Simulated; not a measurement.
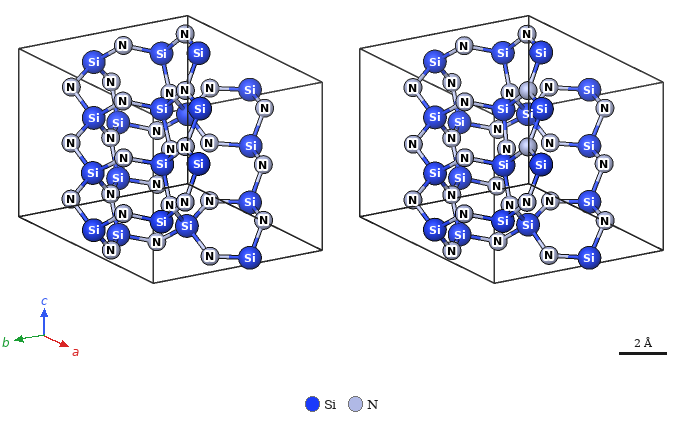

Two geometries of a defect cell of composition Si₁₇N₂₄ (cell charge −1), drawn at one scale. One is the start of a relaxation, the other its converged end. Style: ball-and-stick. Shown: the cell of the calculation (origin shifted), from a free direction.

These are results of DFT, PBEsol, PAW, plane waves, not measurements. Settings: plane-wave cutoff 420 eV; k-point mesh 1 × 1 × 1; collinear spin; atoms relaxed in a fixed cell; force threshold 0.03 eV/Å; at most 80 steps.

### Which of the two is the end point?

The right one is the relaxed one. An N atom moves most: 0.22 Å along [−1 1 0]. By element the largest moves are N 0.22 Å, Si 0.10 Å. The cell doesn't change. Among the contacts that change: N–Si 1.767 → 1.678 Å, N–Si 1.809 → 1.726 Å, N–Si 1.666 → 1.734 Å, N–Si 1.736 → 1.669 Å. Among the angles between lasting bonds that change: N–Si–N 112.6° → 103.7°, Si–N–Si 119.8° → 128.2°, N–Si–N 111.3° → 103.8°. Over 5 geometry steps the energy falls by 1.374 eV per cell of the calculation. The largest force component goes from 2.6 to 0.014 eV/Å. The program noted that the starting moments weren't kept.

Limits of the set-up: the periodic images lie only 7.6 Å apart, so the values are limited by the cell's size; the cell is charged, on a uniform background, and energies carry no finite-size correction.

Timing: the PBEsol relaxation behind this (41 atoms in its input) took 18 s (wall time) on 7 threads of Arm Neoverse V2. Command: `dft run in.yaml --threads 7 --pin off --max-ram 13300MiB --runs-dir r --events-out ev --progress --plain`. The host was shared, so the time is rough. The program was a development build.
